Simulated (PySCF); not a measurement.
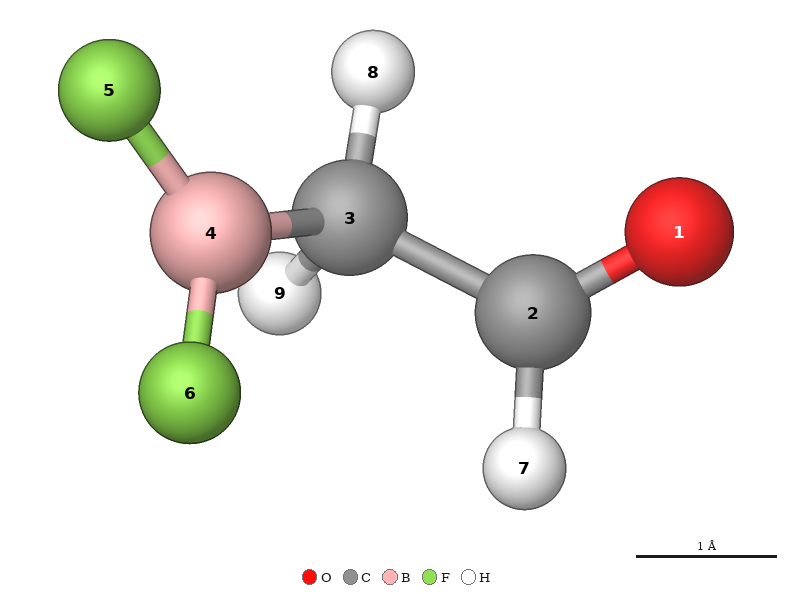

Orthographic view with a scale bar. The computed structure is the end point of a PBE0-D3(BJ)/def2-SVP optimisation. No frequency run is at hand to confirm it as a minimum.

Give an XYZ file in the frame of the picture: x to the right, y up, z towards the viewer, origin at the mean of the atomic positions.

```xyz
9
C2H3BF2O
O    2.28   0.18  -0.12
C    1.23  -0.40  -0.23
C   -0.08   0.28  -0.51
B   -1.07   0.17   0.70
F   -1.80   1.19   1.11
F   -1.22  -0.97   1.34
H    1.17  -1.51  -0.12
H    0.09   1.32  -0.82
H   -0.58  -0.26  -1.34
```

The PBE0-D3(BJ)/def2-SVP geometry optimisation behind this (9 atoms in its input) took 30 s of wall time on one thread (processor not recorded).
